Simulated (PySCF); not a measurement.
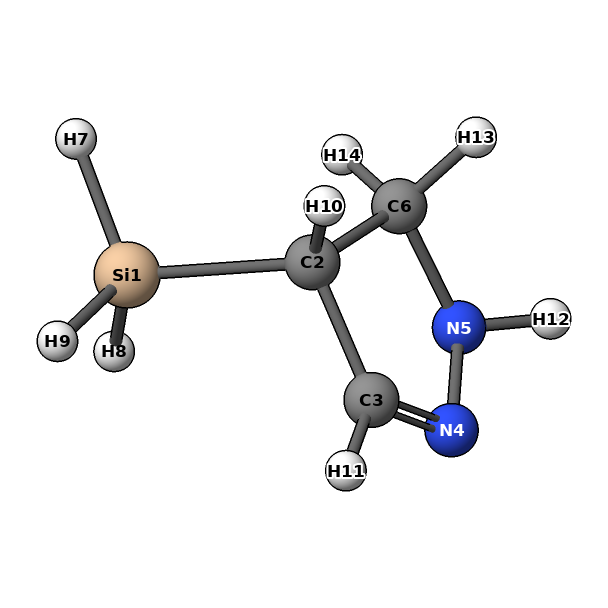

The questions are on isotropic NMR shieldings of the C atoms. The computed structure is the end point of a GFN2-xTB optimisation. No frequency run is at hand to confirm it as a minimum. Properties computed with GIAO PBE0/pcSseg-1 NMR shielding, non-relativistic, gas phase (PySCF 2.14.0).

List the isotropic NMR shieldings of the C atoms.

| atom | σ (ppm) |
| --- | --- |
| C2 | 155.5 |
| C3 | 47.7 |
| C6 | 134.1 |

The geometry is semi-empirical. Around Si such bond lengths and angles can be off by a tenth of an ångström or more and by several degrees, and values that hang on the shape move with them.

Timing: the PBE0/pcSseg-1 NMR shielding run behind this (14 atoms in its input) took 29 s on one thread of Arm Neoverse N1, with a peak memory of 0.71 GiB. The host was shared with other jobs, which can slow a run.
